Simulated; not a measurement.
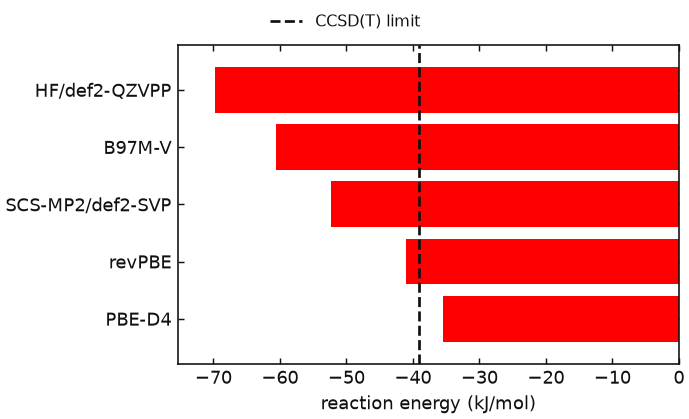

Electronic reaction energy of CH₃ISSi (I[SiH]1CS1) + HF (F) → CH₃FSSi (F[SiH]1CS1) + HI (I) (SMILES in brackets) at several levels (functionals in def2-TZVPP unless a basis is named), isolated molecules at PBE0-D4 triple-zeta geometries, minima by their frequencies, no zero-point or thermal terms. The line is frozen-core CCSD(T) at the basis limit (MP2 extrapolated from triple and quadruple zeta, plus CCSD(T) less MP2 in a smaller set). No dispersion term is added to revPBE. The distance of SCS-MP2/def2-SVP to the limit includes basis error. Core potentials past Kr. The limit lies 9.5 kJ/mol from CCSD(T)/def2-TZVPP, so the line itself is uncertain by a part of that.

> Which level comes closest to the line (CCSD(T) limit), and which misses most?

Closest revPBE (−41.0 kJ/mol), against −39.1 kJ/mol; farthest HF/def2-QZVPP (−69.8 kJ/mol).

> Give the values.

| level | kJ/mol | less CCSD(T) limit |
| --- | --- | --- |
| HF/def2-QZVPP | −69.8 | −30.7 |
| B97M-V | −60.6 | −21.5 |
| SCS-MP2/def2-SVP | −52.3 | −13.2 |
| revPBE | −41.0 | −1.9 |
| PBE-D4 | −35.5 | 3.6 |
| CCSD(T) limit | −39.1 | 0.0 |

Known limits of this run: outer-core shells are correlated without core-valence functions, which makes the correlated values less sure; spin-orbit coupling is left out, and with I it can shift these values.
